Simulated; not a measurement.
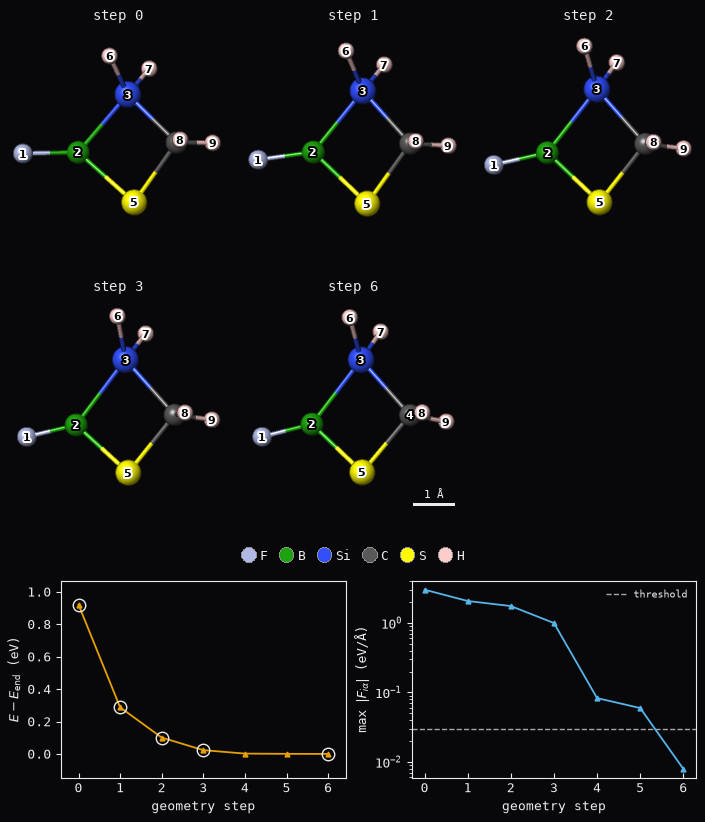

Frames of a relaxation of CH$_{4}$BFSSi (coarse preliminary run), marked on the history of the run. A ball-and-stick model, seen at a tilt.

The start comes from a force field.

Theory: RKS PBE-D4/def2-SVP. (force threshold 0.03 eV/Å; at most 200 steps)

> Describe the path.

Over 6 geometry steps the energy falls by 0.921 eV. Largest force component: 3 eV/Å at the start, 0.0079 eV/Å at the end. The largest move after the best rigid fit is that of F1, 0.47 Å. Largest moves by element: F 0.47 Å, H 0.27 Å, S 0.26 Å, B 0.17 Å, Si 0.15 Å, C 0.06 Å. Some distances before and after: Si3–C4 1.808 → 1.933 Å, B2–S5 1.941 → 1.819 Å, B2–Si3 1.922 → 2.021 Å, C4–H9 1.026 → 1.108 Å. Bond angles that change, for instance: F1–B2–Si3 129.5° → 140.8°, B2–Si3–C4 89.6° → 81.1°, F1–B2–S5 132.3° → 124.9°. The run took 8 s on 4 threads of Arm Neoverse V2 (shared host). From step 0 to 1: F1 moves most (0.19 Å), energy −0.633 eV. From step 1 to 2: F1 moves most (0.17 Å), energy −0.187 eV. From step 2 to 3: F1 moves most (0.10 Å), energy −0.077 eV. From step 3 to 6: S and H atoms move most (0.07 Å), energy −0.023 eV.
